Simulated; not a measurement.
## Random alloy of the tetragonal HfO2-TiO2 line, x = 0.0625 (96 atoms): geometry optimisation

Aim: bring random alloy of the tetragonal HfO2-TiO2 line, x = 0.0625 (96 atoms) to a nearby minimum of the energy and see what moves.

Method: Kohn-Sham DFT, PBE, PAW (set soft_2), plane waves.

## (1) The structure

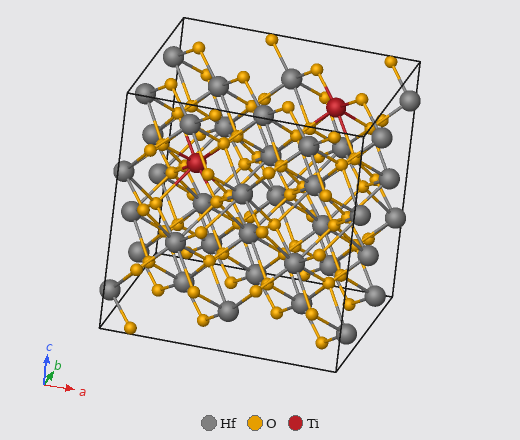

Start, viewed from a free direction; hafnium grey, oxygen orange, titanium red. Some periodic images of atoms are drawn too.

The cell holds 96 atoms: 30 Hf, 64 O and 2 Ti. Cell: a = 10.122 Å, b = 10.122 Å, c = 10.427 Å, α = 90.0°, β = 90.0°, γ = 90.0°. It derives from HfO2 (tetragonal HfO2-TiO2) and TiO2, repeated 2×2×2. Tetragonal HfO2-TiO2: 96 atoms, 2 of 32 Hf sites given to Ti at random, cell and internal coordinates interpolated linearly between the end members (Vegard's rule); not relaxed, displaced by a Gaussian of 0.02 Å. Lattice constants are starting values near those of PBE.

Limits known from the start: The host structure and its lattice constant were typed by rule, without a check against the phase diagram. No spin–orbit coupling is included, so levels derived from the heavy atoms are approximate.

## (2) Single point at the start

The forces at the start show how far the geometry lies from a minimum of this functional.

Contents of input.yaml:

```yaml
crystal:
  lattice:
    - [10.12207, 0.0, 0.0]
    - [0.0, 10.12207, 0.0]
    - [0.0, 0.0, 10.42705]
  atoms:
    - { symbol: Hf, position: [0.25321, 0.37379, 0.12399] }
    - { symbol: Hf, position: [0.24788, 0.12671, 0.37059] }
    - { symbol: O, position: [0.12845, 0.9985, 0.02561] }
    - { symbol: O, position: [0.12451, 0.00289, 0.27105] }
    - { symbol: O, position: [0.37436, 0.99924, 0.47717] }
    - { symbol: O, position: [0.37283, 0.99966, 0.22332] }
    - { symbol: Hf, position: [8.0e-05, 0.12615, 0.12289] }
    - { symbol: Hf, position: [0.00226, 0.37678, 0.37596] }
    - { symbol: O, position: [0.37678, 0.24865, 0.02476] }
    - { symbol: O, position: [0.37315, 0.24947, 0.27602] }
    - { symbol: O, position: [0.12363, 0.24922, 0.47368] }
    - { symbol: O, position: [0.12333, 0.24867, 0.22498] }
    - { symbol: Ti, position: [0.24779, 0.37546, 0.62818] }
    - { symbol: Hf, position: [0.25147, 0.12462, 0.8733] }
    - { symbol: O, position: [0.12352, 0.00334, 0.5251] }
    - { symbol: O, position: [0.12374, 0.00038, 0.77903] }
    - { symbol: O, position: [0.37524, 0.00122, 0.97558] }
    - { symbol: O, position: [0.3743, 0.99774, 0.72433] }
    - { symbol: Hf, position: [0.99959, 0.12616, 0.62661] }
    - { symbol: Hf, position: [0.00184, 0.37556, 0.8767] }
    - { symbol: O, position: [0.37351, 0.25248, 0.52598] }
    - { symbol: O, position: [0.37441, 0.25097, 0.77486] }
    - { symbol: O, position: [0.12724, 0.253, 0.97919] }
    - { symbol: O, position: [0.12224, 0.24715, 0.72403] }
    - { symbol: Hf, position: [0.25032, 0.87673, 0.12561] }
    - { symbol: Hf, position: [0.246, 0.62439, 0.37659] }
    - { symbol: O, position: [0.12545, 0.50151, 0.02457] }
    - { symbol: O, position: [0.1246, 0.50037, 0.27579] }
    - { symbol: O, position: [0.37539, 0.50024, 0.47371] }
    - { symbol: O, position: [0.37575, 0.50024, 0.22717] }
    - { symbol: Hf, position: [0.00237, 0.62537, 0.12428] }
    - { symbol: Hf, position: [0.99874, 0.87584, 0.37515] }
    - { symbol: O, position: [0.37432, 0.75009, 0.02381] }
    - { symbol: O, position: [0.37638, 0.74912, 0.27735] }
    - { symbol: O, position: [0.1258, 0.75117, 0.4729] }
    - { symbol: O, position: [0.12533, 0.75146, 0.22317] }
    - { symbol: Hf, position: [0.24947, 0.87506, 0.62237] }
    - { symbol: Hf, position: [0.25062, 0.62667, 0.87335] }
    - { symbol: O, position: [0.12569, 0.49741, 0.52493] }
    - { symbol: O, position: [0.12181, 0.50222, 0.77578] }
    - { symbol: O, position: [0.37495, 0.49847, 0.97744] }
    - { symbol: O, position: [0.37889, 0.49633, 0.72737] }
    - { symbol: Hf, position: [0.00322, 0.62567, 0.6227] }
    - { symbol: Hf, position: [0.00171, 0.87464, 0.87384] }
    - { symbol: O, position: [0.37257, 0.75109, 0.52652] }
    - { symbol: O, position: [0.37377, 0.75103, 0.77281] }
    - { symbol: O, position: [0.12658, 0.75009, 0.97464] }
    - { symbol: O, position: [0.1248, 0.75172, 0.72644] }
    - { symbol: Hf, position: [0.75105, 0.37527, 0.12515] }
    - { symbol: Hf, position: [0.75122, 0.12546, 0.37631] }
    - { symbol: O, position: [0.62439, 0.99519, 0.02699] }
    - { symbol: O, position: [0.62932, 0.00087, 0.27481] }
    - { symbol: O, position: [0.87473, 0.99976, 0.47503] }
    - { symbol: O, position: [0.87278, 0.99898, 0.22309] }
    - { symbol: Hf, position: [0.50049, 0.12441, 0.12595] }
    - { symbol: Hf, position: [0.49965, 0.37695, 0.37541] }
    - { symbol: O, position: [0.87933, 0.24625, 0.02376] }
    - { symbol: O, position: [0.87678, 0.255, 0.27452] }
    - { symbol: O, position: [0.62509, 0.24955, 0.47755] }
    - { symbol: O, position: [0.62443, 0.25134, 0.22439] }
    - { symbol: Hf, position: [0.74749, 0.37562, 0.62597] }
    - { symbol: Hf, position: [0.75256, 0.12478, 0.87382] }
    - { symbol: O, position: [0.62611, 0.00048, 0.52554] }
    - { symbol: O, position: [0.62486, 0.00229, 0.77571] }
    - { symbol: O, position: [0.87876, 0.0022, 0.97626] }
    - { symbol: O, position: [0.87178, 0.00119, 0.72581] }
    - { symbol: Hf, position: [0.5016, 0.12706, 0.62423] }
    - { symbol: Hf, position: [0.50163, 0.37389, 0.87875] }
    - { symbol: O, position: [0.87237, 0.24652, 0.52183] }
    - { symbol: O, position: [0.87324, 0.24779, 0.77875] }
    - { symbol: O, position: [0.62435, 0.24735, 0.97714] }
    - { symbol: O, position: [0.62384, 0.24756, 0.72668] }
    - { symbol: Hf, position: [0.75123, 0.87414, 0.1277] }
    - { symbol: Hf, position: [0.75026, 0.62819, 0.37596] }
    - { symbol: O, position: [0.62808, 0.50022, 0.02266] }
    - { symbol: O, position: [0.62984, 0.49892, 0.27462] }
    - { symbol: O, position: [0.87362, 0.4996, 0.47547] }
    - { symbol: O, position: [0.8754, 0.50131, 0.22844] }
    [... 12 atom lines left out ...]
    - { symbol: Hf, position: [0.50165, 0.62805, 0.62646] }
    - { symbol: Hf, position: [0.50175, 0.87327, 0.87334] }
    - { symbol: O, position: [0.87215, 0.75243, 0.52451] }
    - { symbol: O, position: [0.87777, 0.74846, 0.77416] }
    - { symbol: O, position: [0.62519, 0.75182, 0.97512] }
    - { symbol: O, position: [0.62542, 0.75003, 0.72534] }
kpoints:
  mp_grid: { grid: [2, 2, 2] }
hamiltonian:
  xc: pbe
scf:
  occupations: { method: fermi_dirac, width: 0.025 }
output:
  forces: true
```

Launch:

```console
dft run input.yaml --threads 6 --pin off --max-ram 76800MiB --backend cuda --events-out ev --progress --plain --runs-dir out
```

Numbers of over 12 decimals in the logs are rounded to 6 here.

The program printed:

```text
Engine: dft, x86_64-unknown-linux-gnu
Pseudopotentials: kind: paw
Pseudopotential: Hf, paw, valence charge 26, recommended cutoff 420 eV (normal), Hf.paw
Pseudopotential: O, paw, valence charge 6, recommended cutoff 420 eV (normal), O.paw
Pseudopotential: Ti, paw, valence charge 12, recommended cutoff 420 eV (normal), Ti.paw
[... 5 lines on functional and potentials left out ...]
concurrent solve slots: 4 of 6 are kept, ahead of what memory takes: no pass of the eigensolver takes more rounds on 4
device memory: the entry about to start is reckoned to put 18.2 GiB on a device that reports 78.6 GiB free
GPU FFT provider: cuFFT
GPU libraries: cuBLAS 13.8.2, cuFFT 12.4.0, cuSOLVER 12.3.4
Crystal: 96 atoms, lattice volume = 1068.317 Å³
Basis set: ecut = 420 eV, 20911 PW (Γ), exchange–correlation on 144×144×144 points (8 copies of the dense FFT grid, shifted against one another)
Bands: 690, of which v1, the nominal top of the filled ones, is band 594 counted from 1 (593 counted from 0)
Symmetry: 1 space group operations
Space group: P1 (ITA 1), of the structure as read, at distance tolerance 1.0e-4 Å
k-points: 8
[... 7 lines on functional and potentials left out ...]
Initial density: superposition of atomic densities (neutral atoms: chi_scale 0, normalization atom), corrected by the library's trained network
Initial wavefunctions: pseudopotential atomic-orbital guess
GPU buffer pool allocated for 373248 grid points (all kernels)
GPU transforms: local potential and band sums: pruned to the plane-wave sphere, on 72×72×72
Functional: x = pbe(κ = 0.804, μ = 0.219515), c = pbe(β = 0.066725)
SCF iter   1: F=—  HF=-513119.805075 eV  |F-HF|=—  |Δ(HF+E_count)|=         —  Δρ=4.24e-3  dr2=2.24e-1  ethr=1.77e-3  ⟨swp⟩=4.8  Hψ=16401  notcnv=0  defer=356
preconditioner: auto → Resta (q_TF=auto, 2.777 Å⁻¹)  ε∞=5.8  [insulator: Δε(μ)=2.506 eV  Ē_g=17.368 eV  σ=0.025 eV  W_gap=1.00  n_scr=388 (ndim 8)  ℏωp=38.1 eV  f_vac=0.058  D(μ)=0.00/eV (n_scr^D=0)  ε∞_Penn≈5.8]
SCF iter   2: F=—  HF=-513119.785587 eV  |F-HF|=—  |Δ(HF+E_count)|=   1.95e-2  Δρ=2.33e-3  dr2=3.81e-2  ethr=1.89e-5  ⟨swp⟩=3.0  Hψ=10920  notcnv=0  defer=736
SCF iter   3: F=—  HF=-513119.791389 eV  |F-HF|=—  |Δ(HF+E_count)|=   5.80e-3  Δρ=1.31e-3  dr2=1.79e-2  ethr=3.20e-6  ⟨swp⟩=2.0  Hψ=9328  notcnv=0  defer=720
automatic band count: iteration 3 solves 688 bands in place of 690: the levels show a gap, and the empty bands left out lie too high to hold charge; the band table lists the bands solved (type scf.n_extra_bands for more)
SCF iter   4: F=—  HF=-513119.796193 eV  |F-HF|=—  |Δ(HF+E_count)|=   4.80e-3  Δρ=5.23e-4  dr2=3.97e-3  ethr=1.50e-6  ⟨swp⟩=2.0  Hψ=9328  notcnv=0  defer=720
SCF iter   5: F=—  HF=-513119.801192 eV  |F-HF|=—  |Δ(HF+E_count)|=   5.00e-3  Δρ=1.89e-4  dr2=3.36e-4  ethr=3.34e-7  ⟨swp⟩=2.0  Hψ=9312  notcnv=0  defer=720
SCF iter   6: F=—  HF=-513119.783984 eV  |F-HF|=—  |Δ(HF+E_count)|=   1.72e-2  Δρ=1.01e-4  dr2=9.97e-5  ethr=2.83e-8  ⟨swp⟩=2.0  Hψ=8512  notcnv=0  defer=720
SCF iter   7: F=—  HF=-513119.791384 eV  |F-HF|=—  |Δ(HF+E_count)|=   7.40e-3  Δρ=2.64e-5  dr2=7.57e-6  ethr=8.39e-9  ⟨swp⟩=2.0  Hψ=8512  notcnv=0  defer=720
SCF iter   8: F=—  HF=-513119.791391 eV  |F-HF|=—  |Δ(HF+E_count)|=   7.12e-6  Δρ=1.53e-5  dr2=2.63e-6  ethr=6.37e-10  ⟨swp⟩=2.0  Hψ=9520  notcnv=0  defer=720
SCF iter   9: F=—  HF=-513119.791392 eV  |F-HF|=—  |Δ(HF+E_count)|=   7.06e-7  Δρ=8.14e-6  dr2=8.77e-7  ethr=2.22e-10  ⟨swp⟩=2.0  Hψ=9536  notcnv=0  defer=720
SCF iter  10: F=—  HF=-513119.791392 eV  |F-HF|=—  |Δ(HF+E_count)|=   7.61e-8  Δρ=4.35e-6  dr2=2.51e-7  ethr=7.38e-11  ⟨swp⟩=2.0  Hψ=9296  notcnv=0  defer=720
SCF iter  11: F=-513119.791392 eV  HF=-513119.791392 eV  |F-HF|=1.61e-8  |Δ(HF+E_count)|=   4.54e-9  Δρ=1.55e-6  dr2=2.34e-8  ethr=8.42e-12  ⟨swp⟩=4.0  Hψ=17866  notcnv=0
SCF 1 converged in 11 iterations: F = -513119.791392 eV  dr2 = 2.34e-8
  greatest PAW one-centre occupation: 0.999 electrons in one spin orbital (limit 2), on the Ti atom at site 85 (counted from 0), in its partial waves of l = 0
SCF converged after 11 iterations
Free energy (F): -513119.791392 eV
Harris-Foulkes:  -513119.791392 eV  (|F-HF|=1.61e-8)
Internal energy: -513119.791392 eV  (E = F + TS)
E sigma→0 (E₀):  -513119.791392 eV
Fermi energy:    15.672646 eV
--- Per-component energies (eV) ---
  E_band       = 433.726007
  E_kinetic    = 24401.215115
  E_local      = -181384.808364  (includes V_loc(G=0)·N_el)
  E_nonlocal   = -34212.479176
  E_hartree    = 82874.980889
  E_xc         = -13927.056267
  E_vxc        = -14269.691866  (∫ρ·V_xc dr)
  E_paw        = -220015.504518  (= ΣΔE_a)
  E_vpaw       = 40149.377194  (= ΣTr[D̂ρ^β])
  E_aug_tail   = 0.160313  (compensation charges beyond the density's cutoff)
  E_ewald      = -170856.299385
  E_smearing   = -0.000000  (= −TS)
  E_closure    = 0.000000  (closes the sum)
  Σ components = -513119.791392   (vs F -513119.791392, Δ=0.00e0)
--- Forces (eV/Å), atoms counted from 1 ---
  atom   1  Hf    -0.47611088    -0.04542128     0.14845618
  atom   2  Hf    -0.09620716    -0.24656070     0.78365178
  atom   3  O     -0.40548176     0.44466630    -0.12171604
  atom   4  O     -0.30995177    -0.56776145     0.59243675
  atom   5  O     -0.00301457     0.16474603    -0.61765811
  atom   6  O      0.50792011     0.21592055     0.44462090
  atom   7  Hf     0.23039416    -0.69557792     0.29368253
  atom   8  Hf    -0.68018209    -0.30144168    -0.10126795
  atom   9  O     -0.08194446     0.23459722     0.12334082
  atom  10  O      0.36135209     0.32300968    -0.23272694
  atom  11  O      0.19203095     0.16696008     0.33421828
  atom  12  O      0.61238980     0.53512344    -0.02346906
  atom  13  Ti     0.74323160    -0.34757603    -0.26247472
  atom  14  Hf     0.11464534    -0.07205420     0.43373501
[...]
atom  95  O      0.98164312    -1.42834601    -0.92683024
  atom  96  O      0.08374663     0.11062526     0.53897967
  max |Σ_I F_I| component: 3.61e-5 eV/Å
```

Wall time 7.9 s (1 × NVIDIA H100 80GB HBM3 with 6 threads of AMD EPYC 7R13 (Zen 3), shared host); peak memory 1.4 GiB.

Reading the cycles: dr2 is the Hartree energy of the density residual (eV), the measure of convergence; HF is the Harris–Foulkes estimate of the energy, which meets the free energy F at convergence.

That memory is the host's; the program planned up to 18.2 GiB on the GPU.

Numbers from this run:

```
free energy            : -513119.7914 eV
free energy per atom   : -5344.9978 eV/atom
SCF cycles             : 11
r.m.s. force component : 0.4566 eV/Å
longest force          : 2.117 eV/Å
Fermi energy           : 15.67 eV
```

The r.m.s. force component of 0.46 eV/Å sets the starting point.

Length of the force by element:

```
element  coordination  atoms  mean length of the force (eV/Å)  spread  least   most
     Hf           all     30                            0.712   0.264  0.227   1.43
      O           all     64                            0.667   0.453  0.125   2.12
     Ti           all      2                            0.736   0.126  0.610  0.861
```

(Part 1 of 4 ends here.)

[Logs are printed without paths, hosts, clocks, repeated set-up lines and the standing remarks that a program may print on its own settings, such as how far it seeks lower states.]

[Hosts, paths, dates, database ids (printed as entryN), source tags and the programs' standing remarks are cut or masked in the printed files.]
